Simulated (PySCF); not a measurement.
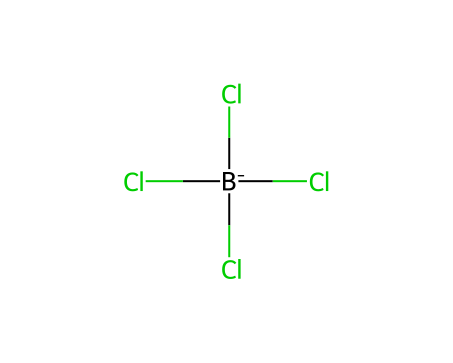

The species has charge −1 and is a spin singlet. The computed structure is the end point of a PBE0-D3(BJ)/def2-TZVP optimisation. No frequency run is at hand to confirm it as a minimum. Method: WP04/pcSseg-2 in chloroform (IEF-PCM) (PySCF 2.14.0).

What does the calculation give?

The species is BCl4(-) (`Cl[B-](Cl)(Cl)Cl`).
- HOMO energy (Kohn–Sham orbital): −8.13 eV

Time and hardware: the WP04/pcSseg-2 NMR shielding run behind this (5 atoms in its input) took 11 s (wall time) on one thread of Arm Neoverse V2, with a peak memory of 0.84 GiB. The host was shared with other jobs, which can slow a run.
